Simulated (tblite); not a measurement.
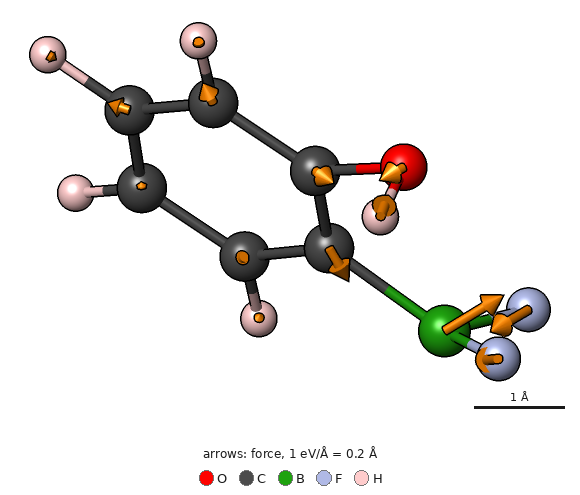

Starting geometry of C$_{6}$H$_{5}$BF$_{2}$O with the computed forces as orange arrows. The picture is a ball-and-stick view, seen from a free direction.

Level of theory: tblite, GFN2-xTB geometry optimisation, gas phase. 

Is this structure relaxed? If not, where do the atoms go?

Answer. It isn't relaxed: the largest force vector, on the B atom, is 4.12 eV/Å. The final displacements follow the starting forces only in part (cosine between the two patterns 0.44). An F atom moves most after the best rigid fit: 1.04 Å. Largest moves by element: F 1.04 Å, H 0.94 Å, O 0.45 Å, C 0.22 Å, B 0.18 Å. Near-neighbour distances that change, for instance: B–F 1.461 → 1.320 Å, B–F 1.454 → 1.333 Å, H–O 1.031 → 0.966 Å, C–O 1.404 → 1.348 Å. Bond angles that change, for instance: C–B–F 113.9° → 124.0°, O–C–C 123.3° → 116.8°, C–B–F 118.1° → 122.9°. Groups turn about C–O by about 100°. After 81 geometry steps the energy has fallen by 1.645 eV.

Cost: the GFN2-xTB geometry optimisation behind this (15 atoms in its input) took 0.44 s on one thread of Arm Neoverse V2, with a peak memory of 0.18 GiB. The host was shared with other jobs, which can slow a run.
